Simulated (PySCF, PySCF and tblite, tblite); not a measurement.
# C₄H₆O: conformers and averaged spectra

Aim: find the conformers of C₄H₆O (`O=CC1CC1`), weigh them, and average their properties.

Programs: PySCF 2.14.0 with density-fitted response routines of our own, and tblite 0.8.0. All values are computed, except where a source is named. Atoms count from 0 throughout.

### 1 The starting structure

11 atoms, charge 0, multiplicity 1; geometry from: MMFF94s geometry.

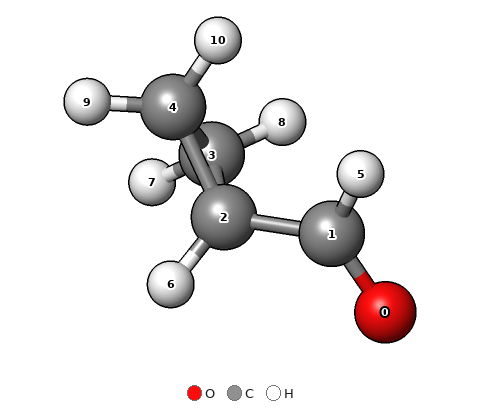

The starting geometry (oxygen red, carbon grey, hydrogen white), atoms numbered.

### 2 GFN2-xTB relaxation, conformer 1

The job: settings as JSON, then the geometry in Å.

```
{"job": {"xc": "GFN2-xTB", "basis": "xTB", "kind": "relax"}, "charge": 0, "multiplicity": 1}
O      2.262700    -0.767700    -0.956900
C      1.568900    -0.258300    -0.081100
C      0.136800    -0.563500     0.037100
C     -0.866000     0.303500    -0.721200
C     -0.796900     0.364000     0.793500
H      1.996500     0.416200     0.681300
H     -0.092100    -1.618800     0.079400
H     -1.711300    -0.194800    -1.159900
H     -0.487600     1.135700    -1.283100
H     -1.611400    -0.079900     1.356300
H     -0.394000     1.266300     1.228500
```

Run with:

```bash
$ OMP_NUM_THREADS=1 python ens_run.py task.json out
```

The driver reads the study from task.json and runs its stages one after another.

The program printed:

```text
step      E/eV     max force
  0    -425.34545    2.209
  1    -425.36021    2.708
  2    -425.40247    0.370
  3    -425.40627    0.198
  4    -425.40921    0.162
  5    -425.41146    0.147
  6    -425.41320    0.169
  7    -425.41733    0.233
  8    -425.42306    0.293
  9    -425.43148    0.435
 10    -425.44056    0.507
 11    -425.45272    0.362
 12    -425.46636    0.341
 13    -425.47600    0.398
 14    -425.48639    0.327
 15    -425.49410    0.587
 16    -425.50628    0.422
 17    -425.51677    0.381
 18    -425.52469    0.291
 19    -425.53308    0.289
 20    -425.54468    0.326
 21    -425.53165    1.471
 22    -425.55776    0.194
 23    -425.56124    0.178
 24    -425.56658    0.196
 25    -425.56898    0.181
 26    -425.57319    0.111
 27    -425.57463    0.117
 28    -425.57659    0.138
 29    -425.57835    0.115
 30    -425.58004    0.123
 31    -425.58113    0.107
 32    -425.58191    0.089
 33    -425.58250    0.083
 34    -425.58295    0.094
 35    -425.58330    0.052
 36    -425.58353    0.036
 37    -425.58353    0.036
 38    -425.58361    0.028
 39    -425.58376    0.041
 40    -425.58381    0.031
 41    -425.58390    0.049
 42    -425.58409    0.047
 43    -425.58415    0.025
 44    -425.58422    0.021
 45    -425.58428    0.039
 46    -425.58435    0.043
 47    -425.58443    0.029
 48    -425.58449    0.018
 49    -425.58452    0.016
 50    -425.58454    0.014
 51    -425.58455    0.008
 52    -425.58456    0.007
 53    -425.58457    0.006
 54    -425.58457    0.006
 55    -425.58457    0.004
 56    -425.58457    0.003
```

Hardware: 1 thread of Arm Neoverse V1, shared host.

The energy fell by 0.239 eV, and the atoms moved 0.38 Å (root mean square).

**GFN2-xTB relaxation, conformer 2**

The job: settings as JSON, then the geometry in Å.

```
{"job": {"xc": "GFN2-xTB", "basis": "xTB", "kind": "relax"}, "charge": 0, "multiplicity": 1}
O      1.828100    -0.487900    -1.135400
C      1.599800    -0.051100    -0.017300
C      0.239100     0.177200     0.505000
C     -0.902400    -0.726600     0.093000
C     -0.856100     0.670200    -0.418000
H      2.421200     0.177700     0.686800
H      0.204800     0.565600     1.513900
H     -1.644800    -0.969700     0.850600
H     -0.688600    -1.542700    -0.594300
H     -1.577000     1.384100    -0.033600
H     -0.618700     0.806000    -1.476800
```

The program printed:

```text
step      E/eV     max force
  0    -425.50891    1.580
  1    -425.51655    1.825
  2    -425.53864    0.222
  3    -425.54222    0.187
  4    -425.54598    0.125
  5    -425.54725    0.100
  6    -425.54982    0.149
  7    -425.55068    0.125
  8    -425.55131    0.079
  9    -425.55175    0.064
 10    -425.55214    0.067
 11    -425.55247    0.075
 12    -425.55288    0.069
 13    -425.55341    0.056
 14    -425.55393    0.052
 15    -425.55422    0.038
 16    -425.55422    0.038
 17    -425.55429    0.042
 18    -425.55444    0.022
 19    -425.55447    0.021
 20    -425.55452    0.019
 21    -425.55455    0.011
 22    -425.55456    0.012
 23    -425.55457    0.011
 24    -425.55458    0.011
 25    -425.55460    0.010
 26    -425.55460    0.006
 27    -425.55461    0.007
 28    -425.55461    0.006
 29    -425.55462    0.006
 30    -425.55462    0.005
 31    -425.55462    0.004
```

Hardware: 1 thread of Arm Neoverse V1, shared host.

Gain 0.046 eV; displacement 0.04 Å root mean square.

### 3 DFT optimisation, conformer 1: PBE0-D3(BJ)/def2-SVP

The job: settings as JSON, then the geometry in Å.

```
{"job": {"kind": "geom", "xc": "PBE0", "basis": "def2-SVP", "d3": "d3bj", "grid": 1, "maxiter": 40}, "charge": 0, "multiplicity": 1}
O      2.424921    -1.075123    -0.270024
C      1.540578    -0.271514    -0.139883
C      0.110730    -0.588061    -0.049985
C     -0.879868     0.383097    -0.653764
C     -0.766818     0.282451     0.821876
H      1.759509     0.814942    -0.076354
H     -0.116158    -1.645046    -0.105535
H     -1.743092    -0.038422    -1.144298
H     -0.482674     1.260154    -1.142162
H     -1.550182    -0.209864     1.376319
H     -0.291522     1.090057     1.357848
```

The program printed:

```text
step   0  E = -230.78914470  max force = 0.009787
step   1  E = -230.79002583  max force = 0.002053
step   2  E = -230.79003275  max force = 0.000481
step   3  E = -230.79002580  max force = 0.001459
step   4  E = -230.79003692  max force = 0.000514
step   5  E = -230.79003839  max force = 0.000374
optimisation converged
```

Run time: 18 s. Hardware: 1 thread of Arm Neoverse V1, shared host; peak memory 0.41 GiB.

Relaxing gained 0.024 eV and moved the atoms by 0.02 Å on average (rms).

### 4 DFT optimisation, conformer 2: PBE0-D3(BJ)/def2-SVP

The job: settings as JSON, then the geometry in Å.

```
{"job": {"kind": "geom", "xc": "PBE0", "basis": "def2-SVP", "d3": "d3bj", "grid": 1, "maxiter": 40}, "charge": 0, "multiplicity": 1}
O      1.779514    -0.484403    -1.140940
C      1.559682    -0.062289    -0.035987
C      0.225371     0.191490     0.525824
C     -0.903547    -0.725048     0.094785
C     -0.859260     0.659927    -0.425101
H      2.391415     0.171883     0.659354
H      0.210972     0.571642     1.537867
H     -1.638903    -0.987861     0.839436
H     -0.635621    -1.526307    -0.576856
H     -1.563017     1.387852    -0.052191
H     -0.561181     0.805784    -1.452153
```

The program printed:

```text
step   0  E = -230.78993154  max force = 0.009357
step   1  E = -230.79089123  max force = 0.002039
step   2  E = -230.79089206  max force = 0.001273
step   3  E = -230.79089958  max force = 0.000426
optimisation converged
```

It took 12 s on 1 thread of Arm Neoverse V1, shared host; peak memory 0.42 GiB.

The energy fell by 0.026 eV, and the atoms moved 0.02 Å (root mean square).

### 5 Shieldings, conformer 1: PBE0/pcSseg-1 in chloroform

The job: settings as JSON, then the geometry in Å.

```
{"job": {"xc": "PBE0", "basis": "pcSseg-1", "solvent": "chloroform", "kind": "nmr", "pop": true}, "charge": 0, "multiplicity": 1}
O      2.524699    -1.197940    -0.108755
C      1.639883    -0.386706    -0.048992
C      0.197661    -0.703520    -0.010803
C     -0.760387     0.273365    -0.656448
C     -0.694715     0.190785     0.822353
H      1.863801     0.716404    -0.013618
H     -0.031516    -1.771308    -0.058478
H     -1.620491    -0.155985    -1.175107
H     -0.328137     1.151068    -1.146513
H     -1.507044    -0.298131     1.364740
H     -0.215874     1.010179     1.367011
```

The program printed:

```text
coarse grid: 9152 points
cycle   1  E = -230.7887089833  dE =  7.492e-01  |g| = 7.229e-01  |ddm| = 2.858e+00
cycle   2  E = -230.5246425248  dE =  2.641e-01  |g| = 1.386e+00  |ddm| = 1.796e+00
cycle   3  E = -230.8878878211  dE = -3.632e-01  |g| = 1.124e-01  |ddm| = 1.344e+00
cycle   4  E = -230.8905271382  dE = -2.639e-03  |g| = 5.008e-02  |ddm| = 1.304e-01
cycle   5  E = -230.8911142001  dE = -5.871e-04  |g| = 8.490e-03  |ddm| = 4.490e-02
cycle   6  E = -230.8911295217  dE = -1.532e-05  |g| = 2.763e-03  |ddm| = 7.617e-03
cycle   7  E = -230.8911311077  dE = -1.586e-06  |g| = 5.857e-04  |ddm| = 3.086e-03
final grid: 88272 points
cycle   8  E = -230.9317851768  dE = -1.380e-05  |g| = 1.115e-02  |ddm| = 2.624e-02
cycle   9  E = -230.9317269977  dE =  5.818e-05  |g| = 2.080e-02  |ddm| = 2.327e-02
cycle  10  E = -230.9318100476  dE = -8.305e-05  |g| = 1.483e-03  |ddm| = 1.571e-02
cycle  11  E = -230.9318105224  dE = -4.749e-07  |g| = 1.569e-04  |ddm| = 1.088e-03
cycle  12  E = -230.9318105274  dE = -4.963e-09  |g| = 7.763e-05  |ddm| = 2.226e-04
cycle  13  E = -230.9318105288  dE = -1.392e-09  |g| = 1.198e-05  |ddm| = 7.452e-05
cycle  14  E = -230.9318105288  dE = -2.950e-11  |g| = 2.954e-06  |ddm| = 1.296e-05
converged SCF energy = -230.9318105288

GIAO shielding tensors (ppm)
atom      isotropic    diamagn.    paramagn.     s11        s22        s33       span
  0 O     -296.648     397.469    -694.117   -822.449   -408.335    340.840   1163.289
  1 C      -23.971     247.925    -271.895   -123.906    -23.072     75.066    198.972
  2 C      158.331     254.256     -95.925    101.199    146.134    227.659    126.460
  3 C      177.968     251.568     -73.600    151.246    179.358    203.301     52.055
  4 C      177.991     251.805     -73.813    151.180    179.698    203.096     51.917
  5 H       22.798      28.226      -5.428     19.713     20.569     28.111      8.397
  6 H       29.687      31.516      -1.829     24.111     27.331     37.620     13.509
  7 H       30.115      29.733       0.382     24.733     25.918     39.694     14.962
  8 H       30.224      30.238      -0.013     24.736     26.685     39.252     14.516
  9 H       30.113      29.732       0.381     24.740     25.905     39.694     14.954
 10 H       30.243      30.239       0.005     24.774     26.698     39.258     14.484
```

It took 8 s on 1 thread of Arm Neoverse V1, shared host; peak memory 0.6 GiB.

This run: HOMO -7.44 eV, LUMO -0.53 eV; dipole 3.96 D.

### 6 Single-point energy, conformer 1: B3LYP/def2-TZVP in chloroform

Changed since step 5:

```diff
@@ -1,2 +1,2 @@
-{"job": {"xc": "PBE0", "basis": "pcSseg-1", "solvent": "chloroform", "kind": "nmr", "pop": true}, "charge": 0, "multiplicity": 1}
+{"job": {"xc": "B3LYP", "basis": "def2-TZVP", "solvent": "chloroform", "kind": "sp"}, "charge": 0, "multiplicity": 1}
 O      2.524699    -1.197940    -0.108755
```

The program printed:

```text
coarse grid: 9152 points
cycle   1  E = -231.2000881801  dE =  7.177e-01  |g| = 8.067e-01  |ddm| = 2.452e+00
cycle   2  E = -230.7929924979  dE =  4.071e-01  |g| = 1.659e+00  |ddm| = 5.270e+00
cycle   3  E = -231.3177722825  dE = -5.248e-01  |g| = 1.649e-01  |ddm| = 4.456e+00
cycle   4  E = -231.3231977210  dE = -5.425e-03  |g| = 7.386e-02  |ddm| = 1.593e-01
cycle   5  E = -231.3244778630  dE = -1.280e-03  |g| = 1.205e-02  |ddm| = 5.550e-02
cycle   6  E = -231.3245080405  dE = -3.018e-05  |g| = 3.963e-03  |ddm| = 1.450e-02
cycle   7  E = -231.3245114812  dE = -3.441e-06  |g| = 7.291e-04  |ddm| = 7.605e-03
final grid: 88272 points
cycle   8  E = -231.3195487822  dE = -4.813e-05  |g| = 5.718e-03  |ddm| = 6.601e-02
cycle   9  E = -231.3195358284  dE =  1.295e-05  |g| = 9.816e-03  |ddm| = 9.561e-03
cycle  10  E = -231.3195557333  dE = -1.990e-05  |g| = 1.691e-03  |ddm| = 8.756e-03
cycle  11  E = -231.3195562347  dE = -5.014e-07  |g| = 2.952e-04  |ddm| = 2.507e-03
cycle  12  E = -231.3195562518  dE = -1.704e-08  |g| = 1.010e-04  |ddm| = 3.171e-04
cycle  13  E = -231.3195562540  dE = -2.238e-09  |g| = 2.139e-05  |ddm| = 1.344e-04
cycle  14  E = -231.3195562541  dE = -1.033e-10  |g| = 4.142e-06  |ddm| = 2.141e-05
converged SCF energy = -231.3195562541
```

It took 8 s on 1 thread of Arm Neoverse V1, shared host; peak memory 0.74 GiB.

Key values: HOMO -7.22 eV, LUMO -0.84 eV; dipole 4.10 D.

### 7 Shieldings, conformer 2: PBE0/pcSseg-1 in chloroform

The job: settings as JSON, then the geometry in Å.

```
{"job": {"xc": "PBE0", "basis": "pcSseg-1", "solvent": "chloroform", "kind": "nmr", "pop": false}, "charge": 0, "multiplicity": 1}
O      1.849997    -0.437842    -1.091361
C      1.657639    -0.022028     0.024028
C      0.313642     0.221989     0.597764
C     -0.797068    -0.713550     0.163875
C     -0.770525     0.668680    -0.361729
H      2.517548     0.206654     0.704153
H      0.291192     0.609187     1.619625
H     -1.540003    -0.984307     0.917815
H     -0.494647    -1.517427    -0.512672
H     -1.494816     1.396279     0.011976
H     -0.448673     0.809233    -1.397135
```

The program printed:

```text
coarse grid: 9152 points
cycle   1  E = -230.7882164017  dE =  7.472e-01  |g| = 7.246e-01  |ddm| = 2.852e+00
cycle   2  E = -230.5126257491  dE =  2.756e-01  |g| = 1.404e+00  |ddm| = 1.724e+00
cycle   3  E = -230.8883979073  dE = -3.758e-01  |g| = 1.082e-01  |ddm| = 1.291e+00
cycle   4  E = -230.8907392563  dE = -2.341e-03  |g| = 5.259e-02  |ddm| = 1.247e-01
cycle   5  E = -230.8913873890  dE = -6.481e-04  |g| = 7.926e-03  |ddm| = 4.526e-02
cycle   6  E = -230.8914004334  dE = -1.304e-05  |g| = 2.767e-03  |ddm| = 7.247e-03
cycle   7  E = -230.8914020554  dE = -1.622e-06  |g| = 6.250e-04  |ddm| = 3.036e-03
final grid: 88272 points
cycle   8  E = -230.9314745729  dE = -1.149e-05  |g| = 1.152e-02  |ddm| = 2.304e-02
cycle   9  E = -230.9314142017  dE =  6.037e-05  |g| = 2.131e-02  |ddm| = 2.290e-02
cycle  10  E = -230.9315012335  dE = -8.703e-05  |g| = 1.682e-03  |ddm| = 1.519e-02
cycle  11  E = -230.9315018485  dE = -6.150e-07  |g| = 1.427e-04  |ddm| = 1.276e-03
cycle  12  E = -230.9315018522  dE = -3.658e-09  |g| = 8.322e-05  |ddm| = 2.020e-04
cycle  13  E = -230.9315018538  dE = -1.646e-09  |g| = 9.664e-06  |ddm| = 7.590e-05
cycle  14  E = -230.9315018538  dE = -1.756e-11  |g| = 2.622e-06  |ddm| = 1.045e-05
converged SCF energy = -230.9315018538

GIAO shielding tensors (ppm)
atom      isotropic    diamagn.    paramagn.     s11        s22        s33       span
  0 O     -281.845     402.323    -684.167   -855.031   -392.959    402.456   1257.487
  1 C      -27.445     245.485    -272.930   -124.523    -56.968     99.155    223.678
  2 C      160.886     256.839     -95.953    116.893    152.083    213.684     96.791
  3 C      168.856     251.273     -82.417    142.010    170.192    194.367     52.357
  4 C      169.178     251.299     -82.121    142.707    170.259    194.567     51.859
  5 H       21.066      26.806      -5.740     18.426     19.323     25.449      7.023
  6 H       29.257      32.001      -2.744     24.430     26.536     36.804     12.375
  7 H       30.137      29.900       0.238     24.704     25.966     39.742     15.038
  8 H       30.162      30.590      -0.427     24.946     27.440     38.101     13.155
  9 H       30.146      29.900       0.246     24.703     25.977     39.757     15.055
 10 H       30.136      30.595      -0.460     24.904     27.403     38.101     13.197
```

It took 6.7 s on 1 thread of Arm Neoverse V1, shared host; peak memory 0.6 GiB.

Key values: HOMO -7.49 eV, LUMO -0.71 eV; dipole 3.40 D.

### 8 Single-point energy, conformer 2: B3LYP/def2-TZVP in chloroform

Changed since step 7:

```diff
@@ -1,2 +1,2 @@
-{"job": {"xc": "PBE0", "basis": "pcSseg-1", "solvent": "chloroform", "kind": "nmr", "pop": false}, "charge": 0, "multiplicity": 1}
+{"job": {"xc": "B3LYP", "basis": "def2-TZVP", "solvent": "chloroform", "kind": "sp"}, "charge": 0, "multiplicity": 1}
 O      1.849997    -0.437842    -1.091361
```

The program printed:

```text
coarse grid: 9152 points
cycle   1  E = -231.1971383735  dE =  7.173e-01  |g| = 8.116e-01  |ddm| = 2.444e+00
cycle   2  E = -230.7676414693  dE =  4.295e-01  |g| = 1.689e+00  |ddm| = 3.989e+00
cycle   3  E = -231.3171735674  dE = -5.495e-01  |g| = 1.586e-01  |ddm| = 3.403e+00
cycle   4  E = -231.3219040541  dE = -4.730e-03  |g| = 7.895e-02  |ddm| = 1.500e-01
cycle   5  E = -231.3233654885  dE = -1.461e-03  |g| = 1.161e-02  |ddm| = 5.430e-02
cycle   6  E = -231.3233931122  dE = -2.762e-05  |g| = 4.030e-03  |ddm| = 1.045e-02
cycle   7  E = -231.3233967148  dE = -3.603e-06  |g| = 8.297e-04  |ddm| = 6.631e-03
final grid: 88272 points
cycle   8  E = -231.3180714453  dE = -4.464e-05  |g| = 6.330e-03  |ddm| = 5.877e-02
cycle   9  E = -231.3180547580  dE =  1.669e-05  |g| = 1.110e-02  |ddm| = 1.026e-02
cycle  10  E = -231.3180800182  dE = -2.526e-05  |g| = 1.795e-03  |ddm| = 7.714e-03
cycle  11  E = -231.3180805970  dE = -5.789e-07  |g| = 2.692e-04  |ddm| = 2.068e-03
cycle  12  E = -231.3180806108  dE = -1.380e-08  |g| = 1.084e-04  |ddm| = 3.201e-04
cycle  13  E = -231.3180806135  dE = -2.667e-09  |g| = 2.047e-05  |ddm| = 1.178e-04
cycle  14  E = -231.3180806136  dE = -9.044e-11  |g| = 4.411e-06  |ddm| = 2.349e-05
converged SCF energy = -231.3180806136
```

It took 7.5 s on 1 thread of Arm Neoverse V1, shared host; peak memory 0.75 GiB.

Key values: HOMO -7.25 eV, LUMO -1.01 eV; dipole 3.47 D.

### 9 Couplings, conformer 1: B3LYP/pcJ-1

The job: settings as JSON, then the geometry in Å.

```
{"job": {"xc": "B3LYP", "basis": "pcJ-1", "kind": "j"}, "charge": 0, "multiplicity": 1}
O      2.524699    -1.197940    -0.108755
C      1.639883    -0.386706    -0.048992
C      0.197661    -0.703520    -0.010803
C     -0.760387     0.273365    -0.656448
C     -0.694715     0.190785     0.822353
H      1.863801     0.716404    -0.013618
H     -0.031516    -1.771308    -0.058478
H     -1.620491    -0.155985    -1.175107
H     -0.328137     1.151068    -1.146513
H     -1.507044    -0.298131     1.364740
H     -0.215874     1.010179     1.367011
```

The program printed:

```text
coarse grid: 9152 points
cycle   1  E = -231.0508939106  dE =  7.123e-01  |g| = 8.139e-01  |ddm| = 2.640e+00
cycle   2  E = -230.5252990584  dE =  5.256e-01  |g| = 1.821e+00  |ddm| = 2.675e+00
cycle   3  E = -231.1733018023  dE = -6.480e-01  |g| = 1.749e-01  |ddm| = 2.186e+00
cycle   4  E = -231.1790393223  dE = -5.738e-03  |g| = 9.283e-02  |ddm| = 2.143e-01
cycle   5  E = -231.1810312055  dE = -1.992e-03  |g| = 1.410e-02  |ddm| = 7.672e-02
cycle   6  E = -231.1810702484  dE = -3.904e-05  |g| = 4.924e-03  |ddm| = 1.330e-02
cycle   7  E = -231.1810756815  dE = -5.433e-06  |g| = 9.418e-04  |ddm| = 6.032e-03
final grid: 88272 points
cycle   8  E = -231.2322863512  dE = -1.090e-04  |g| = 6.764e-03  |ddm| = 1.986e-02
cycle   9  E = -231.2322628999  dE =  2.345e-05  |g| = 1.276e-02  |ddm| = 1.317e-02
cycle  10  E = -231.2322946901  dE = -3.179e-05  |g| = 1.804e-03  |ddm| = 1.006e-02
cycle  11  E = -231.2322952389  dE = -5.487e-07  |g| = 5.997e-04  |ddm| = 1.744e-03
cycle  12  E = -231.2322953155  dE = -7.665e-08  |g| = 1.075e-04  |ddm| = 4.726e-04
cycle  13  E = -231.2322953182  dE = -2.655e-09  |g| = 1.800e-05  |ddm| = 1.119e-04
cycle  14  E = -231.2322953182  dE = -6.349e-11  |g| = 6.150e-06  |ddm| = 1.926e-05
converged SCF energy = -231.2322953182

Indirect spin-spin couplings (Hz)
  i      j    bonds     total        FC       PSO       DSO        SD
  0 O    1 C    1     32.281    12.802    19.525    -0.046         -
  0 O    2 C    2     -1.076    -3.381     2.269     0.037         -
  0 O    3 C    3     -0.298    -0.639     0.289     0.052         -
  0 O    4 C    3     -0.341    -0.653     0.260     0.052         -
  0 O    5 H    2     -4.179    -7.392     2.818     0.395         -
  0 O    6 H    3     -0.738    -1.423     0.627     0.058         -
  0 O    8 H    4      0.423     0.098     0.162     0.164         -
  0 O   10 H    4      0.396     0.093     0.144     0.160         -
  1 C    2 C    1     57.563    60.272    -2.989     0.280         -
  1 C    3 C    2     -0.494    -0.215    -0.292     0.013         -
  1 C    4 C    2     -0.584    -0.308    -0.289     0.014         -
  1 C    5 H    1    171.408   171.352    -1.011     1.067         -
  1 C    6 H    2     -0.802    -0.273    -0.390    -0.139         -
  1 C    7 H    3      3.953     3.995     0.304    -0.347         -
  1 C    8 H    3      7.141     7.256    -0.300     0.186         -
  1 C    9 H    3      3.861     3.902     0.305    -0.346         -
  1 C   10 H    3      7.140     7.241    -0.292     0.191         -
  2 C    3 C    1     12.339    12.978    -0.838     0.199         -
  2 C    4 C    1     11.996    12.622    -0.826     0.199         -
  2 C    5 H    2     29.973    30.334    -0.231    -0.129         -
  2 C    6 H    1    175.929   174.480     0.413     1.036         -
  2 C    7 H    2     -1.690    -1.791     0.355    -0.254         -
  2 C    8 H    2     -1.774    -1.949     0.438    -0.264         -
  2 C    9 H    2     -1.713    -1.815     0.356    -0.253         -
  2 C   10 H    2     -1.734    -1.909     0.439    -0.263         -
  3 C    4 C    1     18.337    19.844    -1.674     0.167         -
  3 C    5 H    3      1.162     1.050     0.063     0.048         -
  3 C    6 H    2     -0.410    -0.494     0.409    -0.325         -
  3 C    7 H    1    175.251   173.832     0.652     0.768         -
  3 C    8 H    1    170.102   168.642     0.664     0.797         -
  3 C    9 H    2     -1.527    -1.489     0.357    -0.395         -
  3 C   10 H    2     -1.763    -1.747     0.350    -0.366         -
  4 C    5 H    3      1.131     1.019     0.069     0.043         -
  4 C    6 H    2     -0.557    -0.642     0.408    -0.323         -
  4 C    7 H    2     -1.529    -1.491     0.356    -0.394         -
  4 C    8 H    2     -1.775    -1.760     0.351    -0.366         -
  4 C    9 H    1    175.370   173.954     0.648     0.768         -
  4 C   10 H    1    170.155   168.697     0.661     0.797         -
  5 H    6 H    3      7.269     7.440     2.674    -2.845         -
  5 H    7 H    4     -0.264    -0.233     1.590    -1.621         -
  5 H    9 H    4     -0.268    -0.237     1.601    -1.632         -
  6 H    7 H    3      9.208     9.270     0.197    -0.260         -
  6 H    8 H    3      5.202     5.242     2.650    -2.690         -
  6 H    9 H    3      9.362     9.424     0.191    -0.254         -
  6 H   10 H    3      5.176     5.217     2.646    -2.687         -
  7 H    8 H    2     -5.676    -5.803     3.096    -2.970         -
  7 H    9 H    3      9.649     9.755     0.437    -0.543         -
  7 H   10 H    3      7.616     7.690     2.767    -2.840         -
  8 H    9 H    3      7.627     7.701     2.767    -2.840         -
  8 H   10 H    3     11.083    11.174     0.277    -0.368         -
  9 H   10 H    2     -5.673    -5.799     3.093    -2.967         -
```

Wall time 14 s (1 thread of Arm Neoverse V1, shared host); peak memory 0.87 GiB.

This run: HOMO -7.11 eV, LUMO -0.79 eV; dipole 3.31 D.

[end of part 1 of 3]
